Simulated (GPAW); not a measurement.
# free-standing square Re monolayer, spacing 3.288 A: cost and accuracy of all numerical settings together

Aim: see how far moments and order energies of free-standing square Re monolayer, spacing 3.288 A move with all numerical settings together, and what each rung costs.

Program: GPAW 26.7.0. Level of theory: PBE; plane waves with GPAW's PAW setups, scalar-relativistic. Results are calculated unless marked as measured.

## (1) The starting structure

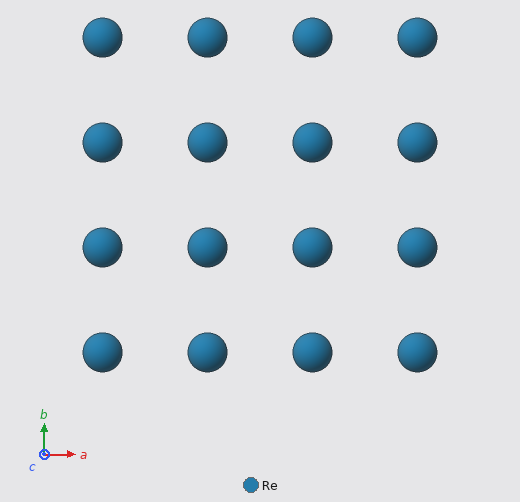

Start, viewed from above; rhenium blue. 3×3×1 cells are drawn. Some periodic images of atoms are drawn too.

The cell holds 1 atom: 1 Re. Its edges and angles: a = 3.288 Å, b = 3.288 Å, c = 14.000 Å, α = 90.0°, β = 90.0°, γ = 90.0°. model lattice. Vacuum lies along c.

## (2) Rung 1 (280 eV, mesh 4×4×1), start ferro +

Several settings change at once from rung to rung, from a quick look to a careful run; the headings and inputs name them.

The input, order1.py:

```python
import json
import numpy as np
from ase import Atoms
from ase.parallel import paropen, parprint
from gpaw import GPAW

atoms = Atoms(['Re'],
    cell=[[3.288, 0.0, 0.0],
         [0.0, 3.288, 0.0],
         [0.0, 0.0, 14.0]],
    scaled_positions=[[0.0, 0.0, 0.5]],
    pbc=True,
    magmoms=[1.0])
atoms.calc = GPAW(mode={'name': 'pw', 'ecut': 280},
    xc='PBE',
    kpts={'size': (4, 4, 1), 'gamma': True},
    occupations={'name': 'fermi-dirac', 'width': 0.2},
    convergence={'density': 1e-05, 'energy': 1e-05},
    maxiter=200,
    symmetry={'tolerance': 1e-4},
    txt='order1.txt')
e = atoms.get_potential_energy(force_consistent=True)
res = {'free_energy': e, 'energy_sigma0': atoms.get_potential_energy(), 'fermi_energy': atoms.calc.get_fermi_level()}
res['moments'] = atoms.get_magnetic_moments().tolist()
res['total'] = atoms.get_magnetic_moment()
parprint('site moments (muB):', np.round(res['moments'], 3))
parprint(f"total moment: {res['total']:.3f} muB")
parprint(f'free energy: {e:.6f} eV')
atoms.calc.write('order1.gpw')
with paropen('results.json', 'w') as f:
    json.dump(res, f)
```

Launch:

```bash
> OMP_NUM_THREADS=1 python3 order1.py > order1.log
```

Numbers of over 12 decimals in the logs are rounded to 6 here.

Log:

```text
site moments (muB): [2.952]
total moment: 3.770 muB
free energy: -5.424789 eV

--- order1.txt ---
Input parameters:
  mode=PW(ecut=280),
  convergence={'density': 1e-05, 'energy': 1e-05},
  kpts=MonkhorstPack(size=(4, 4, 1), gamma=True),
  maxiter=200,
  occupations=Occupations(name='fermi-dirac', width=0.2),
  symmetry=Symmetry(tolerance=0.0001),
  xc=XC(name='PBE')

Diagonalizing LCAO Hamiltonian
Converting LCAO to pw mode
   .-------.
  /|       |
 * |       |
 | |       |
 | |       |
 | |       |
 | |       |
 | |       |
 | |       |
 | |       |
 Re|       |
 | |       |
 | |       |
 | |       |
 | |       |
 | |       |
 | |       |
 | .-------.
 |/       /
 *-------*

Atoms  # Å, Bohr magnetons
|   | symbol |        x |        y |        z |    initial magnetic moments |
|---|--------|----------|----------|----------|-----------------------------|
| 0 |     Re | 0.000000 | 0.000000 | 7.000000 | ( 0.0000,  0.0000,  1.0000) |

Unit cell  # Å
| periodic |        x |        y |         z |   lengths |    angles |
|----------|----------|----------|-----------|-----------|-----------|
|      yes | 3.288000 | 0.000000 |  0.000000 |  3.288000 | 90.000000 |
|      yes | 0.000000 | 3.288000 |  0.000000 |  3.288000 | 90.000000 |
|      yes | 0.000000 | 0.000000 | 14.000000 | 14.000000 | 90.000000 |

Number of symmetries: 16

BZ-sampling:
  Number of BZ points: 16
  Number of IBZ points: 6

  Monkhorst-Pack size: [4, 4, 1]
  Monkhorst-Pack shift: [0.125, 0.125, 0.0]

Plane wave coefficients: 1645
Cutoff: 280.0 eV

Spin-components: 2 (collinear spins)
Bands:           12
Projectors:      6
Spin-degeneracy: 1
Datatype:        complex128

Parallelization:
  kpt:    1
  domain: 1
  band:   1

Density:
  Valence electrons: 13.0
  Components: 2
  Grid points: [14 14 56]
  Charge: 0.0  # |e|

Potential:
  Grid points: [14 14 56]

[... setups left out ...]
Reference energy: -453687.555516  # eV

eigensolver:
  PPCG
  Converge bands: occupied
  niter=2

density mixing:
  MSR1-Mixer
  Pratt-step length: 0.05
  Maximum mixing coefficient: 0.75
  Old densities: 10
  SVD Regularization: 0.005
  Good broyden scale: 1.0
  Trust region scale: 1.0
  Backstep threshold: 4.0
  History deletion threshold: 6.0
  Fourier metric: weight=20.0, sigma=0.015

occupation numbers:
  Fermi-Dirac:
    width: 0.2000  # eV

poisson solver:
  ecut: 2240.0  # eV

xc functional:
  name: PBE with 2 nearest neighbor stencil

convergence criteria:
- Maximum integral of absolute [dens]ity change: 1e-05 electrons / valence electron
- Maximum [total energy] change in last 3 cyles: 1e-05 eV / valence electron
- Maximum integral of absolute [eigenst]ate change: 4e-08 eV^2 / valence electron
maximum number of iterations: 200

SCF iterations
|iter     |      energy | eigst |  dens |  magmom |
|---------|-------------|-------|-------|---------|
|iter:   1|       0s |   -4.593176 | -0.80 |       |  +1.0011|
|iter:   2|       0s |   -4.594382 | -2.34 | -1.07 |  +1.0214|
|iter:   3|       1s |   -4.945740 | -1.21 | -1.08 |  +1.6776|
|iter:   4|       1s |   -4.937199 | -1.29 | -1.02 |  +1.8950|
|iter:   5|       1s |   -5.077898 | -2.03 | -1.21 |  +2.4106|
|iter:   6|       1s |   -5.203459 | -2.20 | -1.28 |  +3.0359|
|iter:   7|       2s |   -5.233150 | -2.29 | -1.42 |  +3.1718|
|iter:   8|       2s |   -5.302261 | -2.27 | -1.54 |  +3.8819|
|iter:   9|       2s |   -5.300078 | -3.48 | -2.00 |  +3.7624|
|iter:  10|       2s |   -5.299493 | -4.26 | -2.72 |  +3.7599|
|iter:  11|       3s |   -5.299442 | -4.91 | -3.09 |  +3.7606|
|iter:  12|       3s |   -5.299594 | -5.47 | -3.24 |  +3.7663|
|iter:  13|       3s |   -5.299690 | -6.20 | -3.64 |  +3.7687|
|iter:  14|       3s |   -5.299709c| -6.89 | -4.07 |  +3.7691|
|iter:  15|       4s |   -5.299746c| -7.37 | -4.26 |  +3.7701|
|iter:  16|       4s |   -5.299743c| -7.73c| -5.23c|  +3.7699|

Converged in 16 steps
Energy contributions relative to reference atoms: (reference = -453687.555516)

Energy contributions:
  Kinetic:          -7.329680
  Coulomb:           6.942969
  Zero:             -0.049604
  External:          0.000000
  Xc:               -4.738380
  Entropy:          -0.250094
  Spinorbit:         0.000000
  ----------------------------
  Free energy:      -5.424789
  Extrapolated:     -5.299743

dipole moment: (-11.137100, -11.137100, -0.000001)  # |e|*Ang

Total magnetic moment: (0.000000, 0.000000, 3.769942)

Local magnetic moments
|        x |        y |        z |
|----------|----------|----------|
| 0.000000 | 0.000000 | 2.951697 |  # Re   0

Fermi level: -2.291
Eigenvalues  # (at kpt = [0.000, 0.000, 0.000])
| band index |      eig [eV] | occ [0-1] |      eig [eV] | occ [0-1] |
|------------|---------------|-----------|---------------|-----------|
|          0 |       -45.212 |     1.000 |       -42.972 |     1.000 |
|          1 |       -44.668 |     1.000 |       -42.954 |     1.000 |
|          2 |       -44.668 |     1.000 |       -42.954 |     1.000 |
|          3 |        -6.985 |     1.000 |        -5.931 |     1.000 |
|          4 |        -4.731 |     1.000 |        -3.368 |     0.995 |
|          5 |        -4.370 |     1.000 |        -1.773 |     0.070 |
|          6 |        -3.046 |     0.978 |        -0.455 |     0.000 |
|          7 |        -3.046 |     0.978 |        -0.357 |     0.000 |
|          8 |        -2.052 |     0.232 |        -0.357 |     0.000 |
|          9 |        -1.539 |     0.023 |         0.189 |     0.000 |
|         10 |         1.490 |     0.000 |         1.769 |     0.000 |
|         11 |         2.608 |     0.000 |         2.941 |     0.000 |

No gap
No difference between direct/indirect transitions
```

Elapsed: 5.9 s, on 1 MPI rank of AMD EPYC 9R14 (Zen 4), shared host; peak memory 0.15 GiB.

Spin moment in the augmentation sphere by atom:

```csv
atom,spin moment in the augmentation sphere (μB)
Re1,2.95
```

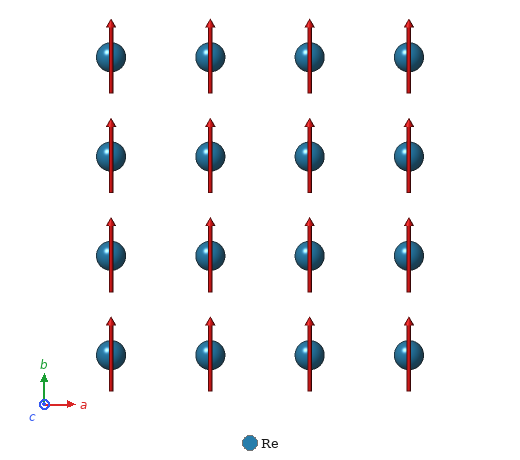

Spin moment in the augmentation sphere as arrows, the longest 2.95 μB. Up and down stand for the sign. Arrows give size and sign along the axis of quantisation, drawn up and down the page. 3×3×1 cells are drawn. Some periodic images of atoms are drawn too.

Numbers from this step:

```yaml
magnetization: 3.770 μB
final_state: ferromagnetic
```

After 16 cycles the largest moment stands at 2.95 μB.

## (3) Rung 1 (280 eV, mesh 4×2×1), start antiferro q=(0,1/2,0) +-

The second start gives the energy difference between the two end states, the quantity that is followed up the ladder. Its q is in fractions of the reciprocal vectors of the first run's cell.

order2.py is the script of step 2 with these lines changed:

```diff
@@ -6,12 +6,13 @@
 
-atoms = Atoms(['Re'],
+atoms = Atoms(['Re', 'Re'],
     cell=[[3.288, 0.0, 0.0],
-         [0.0, 3.288, 0.0],
+         [0.0, 6.576, 0.0],
          [0.0, 0.0, 14.0]],
-    scaled_positions=[[0.0, 0.0, 0.5]],
+    scaled_positions=[[0.0, 0.0, 0.5],
+         [0.0, 0.5, 0.5]],
     pbc=True,
-    magmoms=[1.0])
+    magmoms=[1.0, -1.0])
 atoms.calc = GPAW(mode={'name': 'pw', 'ecut': 280},
     xc='PBE',
-    kpts={'size': (4, 4, 1), 'gamma': True},
+    kpts={'size': (4, 2, 1), 'gamma': True},
     occupations={'name': 'fermi-dirac', 'width': 0.2},
@@ -20,3 +21,3 @@
     symmetry={'tolerance': 1e-4},
-    txt='order1.txt')
+    txt='order2.txt')
 e = atoms.get_potential_energy(force_consistent=True)
@@ -28,3 +29,3 @@
 parprint(f'free energy: {e:.6f} eV')
-atoms.calc.write('order1.gpw')
+atoms.calc.write('order2.gpw')
 with paropen('results.json', 'w') as f:
```

Launch:

```bash
> OMP_NUM_THREADS=1 python3 order2.py > order2.log
```

Log:

```text
site moments (muB): [ 3.056 -3.056]
total moment: -0.000 muB
free energy: -11.200767 eV

--- order2.txt ---
Input parameters:
  mode=PW(ecut=280),
  convergence={'density': 1e-05, 'energy': 1e-05},
  kpts=MonkhorstPack(size=(4, 2, 1), gamma=True),
  maxiter=200,
  occupations=Occupations(name='fermi-dirac', width=0.2),
  symmetry=Symmetry(tolerance=0.0001),
  xc=XC(name='PBE')

Diagonalizing LCAO Hamiltonian
Converting LCAO to pw mode
     .-------.
    /|       |
   / |       |
  /  |       |
 *   |       |
 |   |       |
 |   |       |
 |   |       |
 |   |       |
 |   |       |
 | Re|       |
 |   |       |
 Re  |       |
 |   |       |
 |   |       |
 |   |       |
 |   |       |
 |   .-------.
 |  /       /
 | /       /
 |/       /
 *-------*

Atoms  # Å, Bohr magnetons
|   | symbol |        x |        y |        z |    initial magnetic moments |
|---|--------|----------|----------|----------|-----------------------------|
| 0 |     Re | 0.000000 | 0.000000 | 7.000000 | ( 0.0000,  0.0000,  1.0000) |
| 1 |     Re | 0.000000 | 3.288000 | 7.000000 | ( 0.0000,  0.0000, -1.0000) |

Number of symmetries: 8

BZ-sampling:
  Number of BZ points: 8
  Number of IBZ points: 6

  Monkhorst-Pack size: [4, 2, 1]
  Monkhorst-Pack shift: [0.125, 0.25, 0.0]

Plane wave coefficients: 3290
Cutoff: 280.0 eV

Spin-components: 2 (collinear spins)
Bands:           20
Projectors:      12
Spin-degeneracy: 1
Datatype:        complex128

Parallelization:
  kpt:    1
  domain: 1
  band:   1

Density:
  Valence electrons: 26.0
  Components: 2
  Grid points: [14 27 56]
  Charge: 0.0  # |e|

Potential:
  Grid points: [14 27 56]

[...]
|iter:  18|      12s |  -11.006810 | -6.19 | -3.50 |  +0.0006|
|iter:  19|      13s |  -11.006813c| -6.89 | -4.22 |  -0.0000|
|iter:  20|      14s |  -11.006829c| -7.42c| -4.49 |  -0.0001|
|iter:  21|      14s |  -11.006826c| -7.68c| -5.05c|  -0.0001|

Converged in 21 steps
Energy contributions relative to reference atoms: (reference = -907375.111031)

Energy contributions:
  Kinetic:         -16.004364
  Coulomb:          14.745612
  Zero:             -0.098573
  External:          0.000000
  Xc:               -9.455560
  Entropy:          -0.387882
  Spinorbit:         0.000000
  ----------------------------
  Free energy:     -11.200767
  Extrapolated:    -11.006826

dipole moment: (-22.306245, -22.306239, -0.000003)  # |e|*Ang

Total magnetic moment: (0.000000, 0.000000, -0.000067)

Local magnetic moments
|        x |        y |         z |
|----------|----------|-----------|
| 0.000000 | 0.000000 |  3.056379 |  # Re   0
| 0.000000 | 0.000000 | -3.056409 |  # Re   1

Fermi level: -2.260
Eigenvalues  # (at kpt = [0.000, 0.000, 0.000])
| band index |      eig [eV] | occ [0-1] |      eig [eV] | occ [0-1] |
|------------|---------------|-----------|---------------|-----------|
|          0 |       -45.342 |     1.000 |       -45.342 |     1.000 |
|        ... |               |           |               |           |
|          5 |       -42.992 |     1.000 |       -42.992 |     1.000 |
|          6 |        -6.610 |     1.000 |        -6.610 |     1.000 |
|          7 |        -4.795 |     1.000 |        -4.795 |     1.000 |
|          8 |        -4.288 |     1.000 |        -4.288 |     1.000 |
[...]
|         16 |        -1.131 |     0.004 |        -1.131 |     0.004 |
|         17 |        -0.346 |     0.000 |        -0.346 |     0.000 |
|         18 |        -0.176 |     0.000 |        -0.176 |     0.000 |
|         19 |         0.743 |     0.000 |         0.743 |     0.000 |

No gap
No difference between direct/indirect transitions
```

Wall time 17 s (1 MPI rank); peak memory 0.19 GiB.

Spin moment in the augmentation sphere by atom:

```csv
atom,spin moment in the augmentation sphere (μB)
Re1,3.06
Re2,-3.06
```

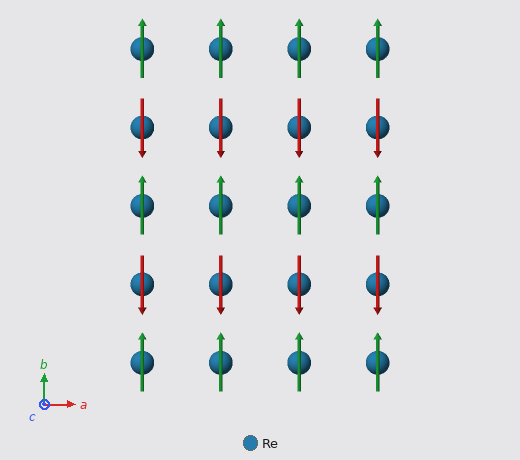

Spin moment in the augmentation sphere as arrows, the longest 3.06 μB. Up and down stand for the sign. Arrows give size and sign along the axis of quantisation, drawn up and down the page. The two directions have two colours. 3×2×1 cells are drawn. Some periodic images of atoms are drawn too.

This step gave:

* magnetization: 0 μB
* final state: antiferromagnetic

This start lies -175.6 meV a seeded atom from the first; its largest moment is 3.06 μB.

## (4) Rung 2 (380 eV, mesh 6×6×1), start ferro +

order1.py is the script of step 2 with these lines changed:

```diff
@@ -13,6 +13,6 @@
     magmoms=[1.0])
-atoms.calc = GPAW(mode={'name': 'pw', 'ecut': 280},
+atoms.calc = GPAW(mode={'name': 'pw', 'ecut': 380},
     xc='PBE',
-    kpts={'size': (4, 4, 1), 'gamma': True},
-    occupations={'name': 'fermi-dirac', 'width': 0.2},
+    kpts={'size': (6, 6, 1), 'gamma': True},
+    occupations={'name': 'fermi-dirac', 'width': 0.15},
     convergence={'density': 1e-05, 'energy': 1e-05},
```

Launch:

```bash
> OMP_NUM_THREADS=1 python3 order1.py > order1.log
```

Log:

```text
site moments (muB): [3.241]
total moment: 4.199 muB
free energy: -5.459596 eV

--- order1.txt ---
Input parameters:
  mode=PW(ecut=380),
  convergence={'density': 1e-05, 'energy': 1e-05},
  kpts=MonkhorstPack(size=(6, 6, 1), gamma=True),
  maxiter=200,
  occupations=Occupations(name='fermi-dirac', width=0.15),
  symmetry=Symmetry(tolerance=0.0001),
  xc=XC(name='PBE')

Diagonalizing LCAO Hamiltonian
[...]
|          3 |        -7.049 |     1.000 |        -5.751 |     1.000 |
|          4 |        -4.819 |     1.000 |        -3.141 |     0.998 |
[...]
|          8 |        -2.107 |     0.367 |        -0.228 |     0.000 |
|          9 |        -1.573 |     0.016 |         0.381 |     0.000 |
|         10 |         1.482 |     0.000 |         1.794 |     0.000 |
|         11 |         2.587 |     0.000 |         2.985 |     0.000 |

No gap
No difference between direct/indirect transitions


[key lines of the parts left out:]
Free energy:      -5.459596
Converged in 18 steps
dipole moment: (-11.137172, -11.137172, -0.000001)  # |e|*Ang
Fermi level: -2.189
```

Elapsed: 9.4 s, on 1 MPI rank; peak memory 0.17 GiB.

Read from the output:

- magnetization: 4.199 μB
- final state: ferromagnetic
- largest moment: 3.241 μB

The largest moment moves by +0.29 μB from rung 1, at 1.6 times its CPU time.

## (5) Rung 2 (380 eV, mesh 6×3×1), start antiferro q=(0,1/2,0) +-

order2.py is the script of step 3 with these lines changed:

```diff
@@ -14,6 +14,6 @@
     magmoms=[1.0, -1.0])
-atoms.calc = GPAW(mode={'name': 'pw', 'ecut': 280},
+atoms.calc = GPAW(mode={'name': 'pw', 'ecut': 380},
     xc='PBE',
-    kpts={'size': (4, 2, 1), 'gamma': True},
-    occupations={'name': 'fermi-dirac', 'width': 0.2},
+    kpts={'size': (6, 3, 1), 'gamma': True},
+    occupations={'name': 'fermi-dirac', 'width': 0.15},
     convergence={'density': 1e-05, 'energy': 1e-05},
```

Launch:

```bash
> OMP_NUM_THREADS=1 python3 order2.py > order2.log
```

Log:

```text
site moments (muB): [ 3.149 -3.149]
total moment: -0.000 muB
free energy: -11.234028 eV

--- order2.txt ---
Input parameters:
  mode=PW(ecut=380),
  convergence={'density': 1e-05, 'energy': 1e-05},
  kpts=MonkhorstPack(size=(6, 3, 1), gamma=True),
  maxiter=200,
  occupations=Occupations(name='fermi-dirac', width=0.15),
  symmetry=Symmetry(tolerance=0.0001),
  xc=XC(name='PBE')

Diagonalizing LCAO Hamiltonian
[...]
|          7 |        -4.943 |     1.000 |        -4.943 |     1.000 |
|          8 |        -4.344 |     1.000 |        -4.344 |     1.000 |
[...]
|         16 |        -1.171 |     0.002 |        -1.171 |     0.002 |
|         17 |        -0.404 |     0.000 |        -0.404 |     0.000 |
|         18 |        -0.254 |     0.000 |        -0.254 |     0.000 |
|         19 |         0.667 |     0.000 |         0.667 |     0.000 |

No gap
No difference between direct/indirect transitions


[key lines of the parts left out:]
Free energy:     -11.234028
Converged in 17 steps
dipole moment: (-22.277243, -22.277246, -0.000003)  # |e|*Ang
Fermi level: -2.131
```

The job ended after 22 s (1 MPI rank; peak memory 0.23 GiB).

This step gave:

```
magnetization  : 0 μB
final state    : antiferromagnetic
largest moment : 3.149 μB
```

This start lies -157.4 meV a seeded atom from the first, a change of +18.2 meV since rung 1; its largest moment is 3.15 μB.

## (6) Rung 3 (500 eV, mesh 8×8×1), start ferro +

order1.py is the script of step 4 with these lines changed:

```diff
@@ -13,6 +13,6 @@
     magmoms=[1.0])
-atoms.calc = GPAW(mode={'name': 'pw', 'ecut': 380},
+atoms.calc = GPAW(mode={'name': 'pw', 'ecut': 500},
     xc='PBE',
-    kpts={'size': (6, 6, 1), 'gamma': True},
-    occupations={'name': 'fermi-dirac', 'width': 0.15},
+    kpts={'size': (8, 8, 1), 'gamma': True},
+    occupations={'name': 'fermi-dirac', 'width': 0.1},
     convergence={'density': 1e-05, 'energy': 1e-05},
```

Launch:

```bash
> OMP_NUM_THREADS=1 python3 order1.py > order1.log
```

Log:

```text
site moments (muB): [3.094]
total moment: 3.981 muB
free energy: -5.426419 eV

--- order1.txt ---
Input parameters:
  mode=PW(ecut=500),
  convergence={'density': 1e-05, 'energy': 1e-05},
  kpts=MonkhorstPack(size=(8, 8, 1), gamma=True),
  maxiter=200,
  occupations=Occupations(name='fermi-dirac', width=0.1),
  symmetry=Symmetry(tolerance=0.0001),
  xc=XC(name='PBE')

Diagonalizing LCAO Hamiltonian
[...]
|          3 |        -7.000 |     1.000 |        -5.840 |     1.000 |
|          4 |        -4.714 |     1.000 |        -3.302 |     1.000 |
[...]
|          8 |        -2.086 |     0.338 |        -0.280 |     0.000 |
|          9 |        -1.566 |     0.003 |         0.339 |     0.000 |
|         10 |         1.484 |     0.000 |         1.802 |     0.000 |
|         11 |         2.586 |     0.000 |         2.983 |     0.000 |

No gap
No difference between direct/indirect transitions


[key lines of the parts left out:]
Free energy:      -5.426419
Converged in 17 steps
dipole moment: (-11.137282, -11.137282, -0.000001)  # |e|*Ang
Fermi level: -2.153
```

Run time: 22 s. Hardware: 1 MPI rank; peak memory 0.22 GiB.

Numbers from this step:

```
magnetization  : 3.981 μB
final state    : ferromagnetic
largest moment : 3.094 μB
```

The largest moment moves by -0.15 μB from rung 2, at 2.4 times its CPU time.

## (7) Rung 3 (500 eV, mesh 8×4×1), start antiferro q=(0,1/2,0) +-

order2.py is the script of step 5 with these lines changed:

```diff
@@ -14,6 +14,6 @@
     magmoms=[1.0, -1.0])
-atoms.calc = GPAW(mode={'name': 'pw', 'ecut': 380},
+atoms.calc = GPAW(mode={'name': 'pw', 'ecut': 500},
     xc='PBE',
-    kpts={'size': (6, 3, 1), 'gamma': True},
-    occupations={'name': 'fermi-dirac', 'width': 0.15},
+    kpts={'size': (8, 4, 1), 'gamma': True},
+    occupations={'name': 'fermi-dirac', 'width': 0.1},
     convergence={'density': 1e-05, 'energy': 1e-05},
```

Launch:

```bash
> OMP_NUM_THREADS=1 python3 order2.py > order2.log
```

Log:

```text
site moments (muB): [ 3.14 -3.14]
total moment: 0.000 muB
free energy: -11.286271 eV

--- order2.txt ---
Input parameters:
  mode=PW(ecut=500),
  convergence={'density': 1e-05, 'energy': 1e-05},
  kpts=MonkhorstPack(size=(8, 4, 1), gamma=True),
  maxiter=200,
  occupations=Occupations(name='fermi-dirac', width=0.1),
  symmetry=Symmetry(tolerance=0.0001),
  xc=XC(name='PBE')

Diagonalizing LCAO Hamiltonian
[...]
|          7 |        -4.836 |     1.000 |        -4.836 |     1.000 |
|          8 |        -4.358 |     1.000 |        -4.358 |     1.000 |
[...]
|         16 |        -1.155 |     0.000 |        -1.155 |     0.000 |
|         17 |        -0.350 |     0.000 |        -0.350 |     0.000 |
|         18 |        -0.199 |     0.000 |        -0.199 |     0.000 |
|         19 |         0.674 |     0.000 |         0.674 |     0.000 |

No gap
No difference between direct/indirect transitions


[key lines of the parts left out:]
Free energy:     -11.286271
Converged in 20 steps
dipole moment: (-22.316517, -22.316521, -0.000003)  # |e|*Ang
Fermi level: -2.119
```

Run time: 76 s. Hardware: 1 MPI rank; peak memory 0.34 GiB.

This step gave:

```yaml
magnetization: 0 μB
final_state: antiferromagnetic
largest_moment: 3.140 μB
```

This start lies -216.7 meV a seeded atom from the first, a change of -59.3 meV since rung 2; its largest moment is 3.14 μB.

(Continued in part 2 of 2.)

[Logs and program files are shortened in this print: banners, set-up blocks, solver, clock and traceback lines can be left out without a mark of their own.]

[Logs are printed without paths, hosts, clocks, repeated set-up lines and the standing remarks that a program may print on its own settings, such as how far it seeks lower states.]

[Hosts, paths, dates, database ids (printed as entryN), source tags and the programs' standing remarks are cut or masked in the printed files.]

[Where a cell is said to come from a database of computed structures, the database is the Materials Project.]
